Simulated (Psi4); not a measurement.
# CdClF (SMILES [F][Cd][Cl]) at MP2/def2-SVP (core potential)

Aim: the vertical ionisation energy of CdClF at MP2/def2-SVP (core potential), from 2 runs. 

The calculation is run with Psi4 1.11.

## 1. The system as given

CdClF has 3 atoms, charge 0, and is taken as a singlet. As SMILES, `[F][Cd][Cl]`. The coordinates come from a PBE0-D4/def2-TZVP relaxation.

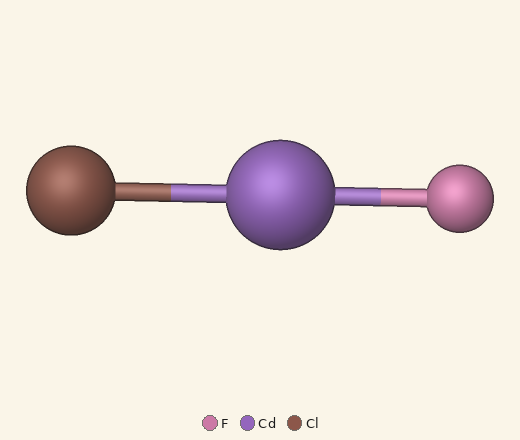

Viewed from a chosen angle; fluorine pink, cadmium purple, chlorine brown.

## 2. The energy at MP2/def2-SVP (core potential)

input.json reads:

```json
{
  "schema_name": "qcschema_input",
  "schema_version": 1,
  "molecule": {
    "schema_name": "qcschema_molecule",
    "schema_version": 2,
    "symbols": ["F", "Cd", "Cl"],
    "geometry": [-0.89761991, 3.70310731, -0.10261213, -0.05385719, 0.15722521, -0.01322808, 0.93087909, -3.98240884, 0.09089583],
    "molecular_charge": 0,
    "molecular_multiplicity": 1,
    "fix_symmetry": "c1",
    "fix_com": true,
    "fix_orientation": true
  },
  "driver": "energy",
  "model": {
    "method": "mp2",
    "basis": "def2-SVP"
  },
  "keywords": {
    "puream": true,
    "e_convergence": 1e-09,
    "d_convergence": 1e-08,
    "scf_type": "pk",
    "num_frozen_docc": 6,
    "mp2_type": "conv"
  }
}
```

The run is started by

```console
$ psi4 --qcschema input.json -n 1 --memory 1600MB
```

stdout, shortened:

```text
[...]
    !!!  WARNING: ECP capability is in beta. Please check occupations closely.  !!!
[...]
  Running in c1 symmetry.
[...]
  Nuclear repulsion =  148.609892871855550
[...]
  Multiplicity = 1
[...]
  Nalpha       = 23
  Nbeta        = 23
[...]
    Number of basis functions: 63
[...]
   @RHF iter   1:  -725.48309065436831   -1.35532e+00   7.87595e-03 ADIIS/DIIS
[...]
   @RHF iter  12:  -725.60362531869714   -1.59162e-12   3.94236e-09 DIIS
[...]
    Orbital Energies [Eh]
    ---------------------
    Doubly Occupied:
       1A   -104.768187     2A    -26.188712     3A    -10.530290
       4A     -8.004762     5A     -8.002496     6A     -8.002496
       7A     -4.887440     8A     -3.253096     9A     -3.253096
      10A     -3.249266    11A     -1.433530    12A     -1.056755
      13A     -0.813844    14A     -0.813844    15A     -0.811052
      16A     -0.811052    17A     -0.808707    18A     -0.550423
      19A     -0.550423    20A     -0.546384    21A     -0.482987
      22A     -0.445941    23A     -0.445941
[...]
  @RHF Final Energy:  -725.60362531869714
   => Energetics <=
    Nuclear Repulsion Energy =            148.6098928718555499
    One-Electron Energy =               -1369.0055878679131638
    Two-Electron Energy =                 494.7920696773603595
    Total Energy =                       -725.6036253186971408
[...]
 Multipole Moments:
 ------------------------------------------------------------------------------------
     Multipole            Electronic (a.u.)      Nuclear  (a.u.)        Total (a.u.)
 ------------------------------------------------------------------------------------
 L = 1.  Multiply by 2.5417464519 to convert [e a0] to [Debye]
 Dipole X            :         -6.6267573            6.6692215            0.0424643
 Dipole Y            :         31.0506554          -31.2284803           -0.1778249
 Dipole Z            :         -0.3525669            0.3571583            0.0045914
 Magnitude           :                                                    0.1828825
[...]
	SCS-MP2 Total Energy (a.u.)        :  -726.23190629367139
	SOS-MP2 Total Energy (a.u.)        :  -726.15888714934829
	SCSN-MP2 Total Energy (a.u.)       :  -725.98916640072343
[...]
	SOS-PI-MP2 Total Energy (a.u.)     :  -726.25143078779013
[...]
	MP2 Total Energy (a.u.)            :  -726.28540094387597
[...]
```

The result, in JSON:

```text
{
 "driver": "energy",
 "model": {
  "method": "mp2",
  "basis": "def2-SVP"
 },
 "success": true,
 "return_result": -726.285400943876,
 "properties": {
  "calcinfo_nbasis": 63,
  "calcinfo_nmo": 63,
  "calcinfo_nalpha": 23,
  "calcinfo_nbeta": 23,
  "calcinfo_natom": 3,
  "nuclear_repulsion_energy": 148.60989287185555,
  "return_energy": -726.285400943876,
  "scf_one_electron_energy": -1369.0055878679132,
  "scf_two_electron_energy": 494.79206967736036,
  "scf_dipole_moment": [0.04246427901159855, -0.17782490301655685, 0.004591393990315384],
  "scf_total_energy": -725.6036253186971,
  "scf_iterations": 12,
  "mp2_same_spin_correlation_energy": -0.21905743296948857,
  "mp2_opposite_spin_correlation_energy": -0.46271819220931315,
  "mp2_singles_energy": 0.0,
  "mp2_doubles_energy": -0.6817756251788017,
  "mp2_correlation_energy": -0.6817756251788296,
  "mp2_total_energy": -726.285400943876
 }
}
```

It took 1.9 s on 1 thread of Intel Xeon 6975P-C (Granite Rapids), shared host; peak memory 0.26 GiB.

## 3. The doublet cation

job.inp reads:

```
memory 1.6 GB

molecule {
  1 2
  F     -0.475000     1.959600    -0.054300
  Cd    -0.028500     0.083200    -0.007000
  Cl     0.492600    -2.107400     0.048100
  symmetry c1
}

set globals {
  basis def2-SVP
  reference uhf
  puream true
  e_convergence 1e-09
  d_convergence 1e-08
  scf_type pk
  num_frozen_docc 6
  mp2_type conv
  maxiter 200
}

e, wfn = energy("mp2", return_wfn=True)
print_variables()
```

The run is started by

```console
$ psi4 -n 1 job.inp job.out
```

job.out, shortened:

```text
[...]
  Running in c1 symmetry.
[...]
  Nuclear repulsion =  148.609892835739231
[...]
  Multiplicity = 2
[...]
  Nalpha       = 23
  Nbeta        = 22
[...]
    Number of basis functions: 63
[...]
   @UHF iter   1:  -725.10122319231789   -9.72504e-01   7.67324e-03 ADIIS/DIIS
[...]
   @UHF iter  17:  -725.21343987686350   -5.79803e-12   6.63636e-09 DIIS
[...]
   @S^2 Observed:                7.566196361E-01
[...]
    Orbital Energies [Eh]
    ---------------------
    Alpha Occupied:
       1A   -105.179435     2A    -26.364290     3A    -10.941142
       4A     -8.433249     5A     -8.409565     6A     -8.407345
       7A     -5.125627     8A     -3.491577     9A     -3.490525
      10A     -3.489894    11A     -1.602997    12A     -1.470950
      13A     -1.059128    14A     -1.055980    15A     -1.052291
      16A     -1.046703    17A     -1.046694    18A     -0.885291
      19A     -0.834522    20A     -0.813063    21A     -0.718468
      22A     -0.717930    23A     -0.713645
    Alpha Virtual:
      24A     -0.181689    25A     -0.122656    26A     -0.116651
[...]
  @UHF Final Energy:  -725.21343987686350
   => Energetics <=
    Nuclear Repulsion Energy =            148.6098928357392310
    One-Electron Energy =               -1356.1042522208815626
    Two-Electron Energy =                 482.2809195082788847
    Total Energy =                       -725.2134398768635037
  UHF NO Occupations:
  HONO-2 :   21  A 1.9997695
  HONO-1 :   22  A 1.9970189
[...]
 Multipole Moments:
 ------------------------------------------------------------------------------------
     Multipole            Electronic (a.u.)      Nuclear  (a.u.)        Total (a.u.)
 ------------------------------------------------------------------------------------
 L = 1.  Multiply by 2.5417464519 to convert [e a0] to [Debye]
 Dipole X            :          0.0022391           -0.0022592           -0.0000201
 Dipole Y            :         -0.0016599            0.0016727            0.0000128
 Dipole Z            :         14.8342260          -17.7403066           -2.9060806
 Magnitude           :                                                    2.9060806
[...]
	SCS-MP2 Total Energy (a.u.)        :  -725.81663390060169
	SOS-MP2 Total Energy (a.u.)        :  -725.74704329974463
	SCSN-MP2 Total Energy (a.u.)       :  -725.58087824938900
[...]
	SOS-PI-MP2 Total Energy (a.u.)     :  -725.83597720355817
[...]
	MP2 Total Energy (a.u.)            :  -725.86688119850237
[...]
```

Wall time 2.2 s (1 thread of Intel Xeon 6975P-C (Granite Rapids), shared host); peak memory 0.27 GiB.

## 4. Results

Level: MP2/def2-SVP (core potential), 6 core orbitals frozen.

| quantity | value |
| --- | --- |
| singlet CdClF: total energy | -726.28540 Eh |
| singlet CdClF: HOMO energy (Hartree–Fock orbitals) | -12.13 eV |
| singlet CdClF: LUMO energy (Hartree–Fock orbitals) | 0.95 eV |
| singlet CdClF: HOMO–LUMO gap (Hartree–Fock orbitals) | 13.08 eV |
| singlet CdClF: correlation energy (6 core orbitals frozen) | -681.8 mEh |
| doublet cation: total energy | -725.86688 Eh |
| doublet cation: HOMO energy (Hartree–Fock orbitals) (highest over α and β) | -19.42 eV |
| doublet cation: LUMO energy (Hartree–Fock orbitals) (lowest over α and β) | -9.32 eV |
| doublet cation: correlation energy (6 core orbitals frozen) | -653.4 mEh |
| doublet cation: ⟨S²⟩ | 0.757 |
| vertical ionisation energy (to the doublet cation) | 11.389 eV |

In words: Removing an electron at fixed nuclei costs 11.39 eV (1099 kJ/mol).
